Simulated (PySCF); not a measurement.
## NMR shielding calculation, with input and output: C8H23ClF2OSi5

C8H23ClF2OSi5, computed with GIAO PW91/6-31G* NMR shielding, non-relativistic, gas phase (PySCF 2.14.0).

The geometry comes from this level: GFN2-xTB. Figures and captions count atoms from 1; the log counts them from 0 in places.

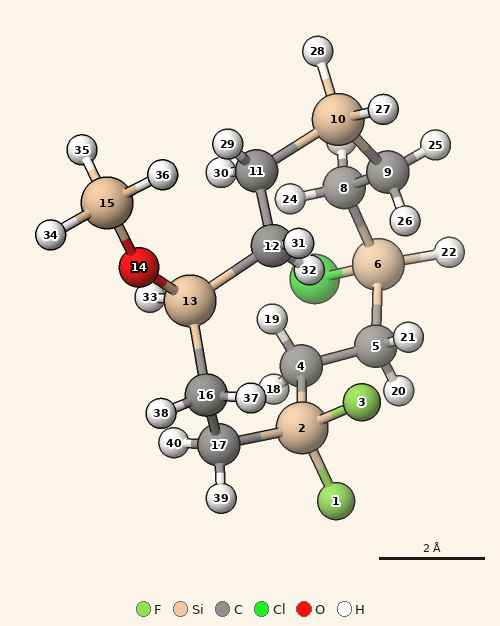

Fig. 1: The structure (ball-and-stick view, seen at a tilt; atoms are numbered from 1 in the order of the input).

Input
```
{"job": {"xc": "PW91", "basis": "6-31G*", "kind": "nmr", "pop": false}, "charge": 0, "multiplicity": 1}
F      2.140318    -3.897757     0.549352
Si     1.091959    -2.698288     0.295165
F      1.008587    -2.110523     1.795001
C      1.902274    -1.391448    -0.806672
C      3.091160    -0.705592    -0.109594
Si     3.591610     0.944292    -0.927751
Cl     3.994049     0.608734    -2.889054
C      2.122862     2.152004    -0.806303
C      1.715450     2.471314     0.638135
Si    -0.067728     3.137042     0.780623
C     -1.238866     1.830427     0.036635
C     -1.076649     0.443822     0.668999
Si    -1.993573    -0.900397    -0.314258
O     -3.587441    -0.578642    -0.291701
Si    -4.862032     0.421942    -0.233641
C     -1.789153    -2.654575     0.385744
C     -0.586548    -3.417380    -0.182181
H      2.252580    -1.836297    -1.738591
H      1.157550    -0.647932    -1.091223
H      3.930585    -1.400447    -0.084603
H      2.839310    -0.510635     0.933114
H      4.803047     1.481561    -0.302496
H      2.343385     3.085978    -1.325430
H      1.273639     1.714257    -1.336804
H      2.427419     3.180913     1.059073
H      1.796644     1.572909     1.251690
H     -0.381531     3.365350     2.196771
H     -0.196613     4.393362     0.029245
H     -2.278045     2.144635     0.143456
H     -1.064981     1.759575    -1.039411
H     -1.447974     0.480367     1.694780
H     -0.019773     0.193964     0.743134
H     -1.611246    -0.849696    -1.736875
H     -6.004001    -0.461118    -0.447503
H     -4.711937     1.419518    -1.293074
H     -4.878790     1.060815     1.082655
H     -1.702218    -2.619780     1.472175
H     -2.695429    -3.221421     0.166818
H     -0.619958    -4.448670     0.179305
H     -0.684608    -3.472488    -1.266815
```

The first line tells a small driver script what to run in PySCF; the rest is the geometry in Å.

Launch command:
```bash
OMP_NUM_THREADS=1 python <driver script> task.json out
```

What the program printed
```
coarse grid: 35952 points
cycle   1  E = -2500.8300098825  dE =  1.480e+00  |g| = 1.484e+00  |ddm| = 5.739e+00
cycle   2  E = -2499.5257741934  dE =  1.304e+00  |g| = 2.890e+00  |ddm| = 4.170e+00
cycle   3  E = -2501.2624182039  dE = -1.737e+00  |g| = 4.451e-01  |ddm| = 3.171e+00
cycle   4  E = -2501.3045919769  dE = -4.217e-02  |g| = 1.321e-01  |ddm| = 5.269e-01
cycle   5  E = -2501.3080758596  dE = -3.484e-03  |g| = 4.259e-02  |ddm| = 1.664e-01
cycle   6  E = -2501.3085397145  dE = -4.639e-04  |g| = 1.403e-02  |ddm| = 6.741e-02
cycle   7  E = -2501.3085896374  dE = -4.992e-05  |g| = 3.391e-03  |ddm| = 1.758e-02
cycle   8  E = -2501.3085922563  dE = -2.619e-06  |g| = 9.943e-04  |ddm| = 4.292e-03
final grid: 319016 points
cycle   9  E = -2501.0886668796  dE = -1.096e-04  |g| = 1.906e-02  |ddm| = 6.872e-02
cycle  10  E = -2501.0884869458  dE =  1.799e-04  |g| = 3.270e-02  |ddm| = 4.971e-02
cycle  11  E = -2501.0887584397  dE = -2.715e-04  |g| = 3.924e-03  |ddm| = 3.348e-02
cycle  12  E = -2501.0887618082  dE = -3.369e-06  |g| = 8.683e-04  |ddm| = 4.636e-03
cycle  13  E = -2501.0887619637  dE = -1.555e-07  |g| = 2.505e-04  |ddm| = 1.079e-03
cycle  14  E = -2501.0887619779  dE = -1.418e-08  |g| = 6.158e-05  |ddm| = 3.187e-04
cycle  15  E = -2501.0887619787  dE = -7.849e-10  |g| = 2.083e-05  |ddm| = 7.703e-05
```

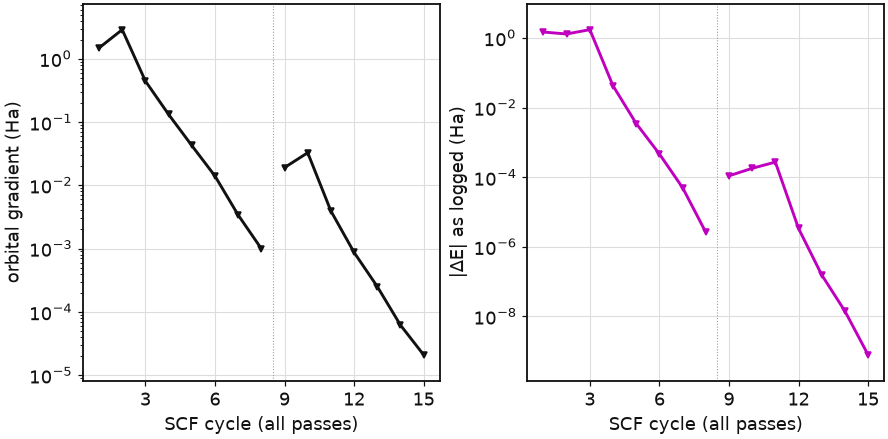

Fig. 2: Convergence of the self-consistent field: orbital gradient and size of the energy change against the SCF cycle. The dotted line marks the change from a coarse to the final integration grid. The first 8 cycles use a coarse grid, the final grid takes over at cycle 9, and the field converges after 15 cycles in all.

```
converged SCF energy = -2501.0887619787

GIAO shielding tensors (ppm)
atom      isotropic    diamagn.    paramagn.     s11        s22        s33       span
  0 F      311.301     465.282    -153.981    237.358    331.888    364.657    127.299
  1 Si     382.080     879.424    -497.344    351.029    374.155    421.056     70.027
  2 F      326.840     474.130    -147.290    252.047    350.196    378.277    126.230
  3 C      180.127     258.283     -78.156    170.831    178.245    191.306     20.475
  4 C      184.104     247.595     -63.491    178.043    180.281    193.989     15.945
  5 Si     378.256     882.192    -503.936    337.522    388.749    408.497     70.974
  6 Cl     989.624    1147.814    -158.190    944.769    981.266   1042.836     98.067
  7 C      180.334     250.495     -70.161    163.704    174.585    202.714     39.009
  8 C      188.622     248.698     -60.076    176.267    187.115    202.484     26.217
  9 Si     420.173     885.315    -465.142    378.037    430.534    451.947     73.910
 10 C      186.452     250.038     -63.586    174.813    184.559    199.985     25.172
 11 C      178.677     257.534     -78.857    171.166    178.210    186.655     15.489
 12 Si     384.975     884.856    -499.881    360.038    394.314    400.573     40.535
 13 O      307.190     395.283     -88.093    235.622    340.390    345.557    109.935
 14 Si     418.149     883.091    -464.942    379.455    388.724    486.267    106.812
 15 C      179.086     249.416     -70.330    167.029    180.645    189.585     22.556
 16 C      179.142     248.220     -69.078    170.871    178.920    187.636     16.766
 17 H       31.214      33.183      -1.969     25.675     31.712     36.255     10.580
 18 H       31.798      41.659      -9.861     26.050     32.770     36.574     10.524
 19 H       31.285      28.872       2.413     25.523     30.182     38.151     12.628
 20 H       31.084      33.543      -2.459     27.340     31.268     34.644      7.304
 21 H       26.870      28.214      -1.344     22.963     24.990     32.657      9.693
 22 H       31.259      30.584       0.675     25.536     30.565     37.675     12.139
 23 H       31.232      36.484      -5.252     27.030     32.197     34.469      7.439
 24 H       31.576      30.065       1.511     25.791     29.629     39.308     13.517
 25 H       31.589      35.671      -4.082     27.897     31.290     35.579      7.682
 26 H       27.864      31.641      -3.777     24.048     25.724     33.818      9.770
 27 H       27.802      30.773      -2.971     23.793     25.693     33.920     10.127
 28 H       31.250      34.606      -3.356     24.692     30.887     38.172     13.480
 29 H       31.243      35.843      -4.599     28.151     30.372     35.208      7.057
 30 H       31.469      37.118      -5.649     27.658     30.629     36.119      8.461
 31 H       31.719      42.466     -10.746     23.967     33.181     38.010     14.042
 32 H       26.920      36.562      -9.642     23.971     27.088     29.700      5.729
 33 H       26.789      28.218      -1.428     22.433     24.885     33.050     10.617
 34 H       26.646      30.969      -4.323     22.773     25.562     31.603      8.830
 35 H       26.692      31.155      -4.463     22.750     25.492     31.835      9.086
 36 H       31.121      32.982      -1.862     28.535     30.248     34.580      6.045
 37 H       31.300      30.007       1.293     25.149     30.563     38.188     13.039
 38 H       31.075      27.039       4.036     25.227     29.820     38.179     12.952
 39 H       31.408      31.511      -0.103     28.258     30.045     35.922      7.664
```

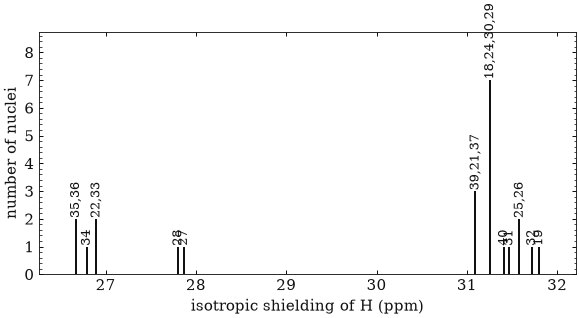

Fig. 3: Isotropic shieldings of the hydrogen nuclei in this fixed geometry, labelled by atom number; shielding grows to the right, so chemical shift grows to the left. The least shielded is H35 (26.6 ppm), the most shielded H19 (31.8 ppm).

Summary

| quantity | value |
| --- | --- |
| outcome | converged |
| total energy | −2501.088762 hartree |
| HOMO | −6.25 eV |
| LUMO | −0.58 eV |
| dipole moment | 2.04 D |
| isotropic shielding, F | 311.3 to 326.8 ppm |
| isotropic shielding, Si | 378.3 to 420.2 ppm |
| isotropic shielding, C | 178.7 to 188.6 ppm |
| isotropic shielding, Cl | 989.6 ppm |
| isotropic shielding, O | 307.2 ppm |
| hardware | 1 CPU thread, shared host |
| wall time | 4.2 min |
| peak memory | 1.8 GiB |

Hardware: one thread of Arm Neoverse V1. The machine was shared with other jobs.
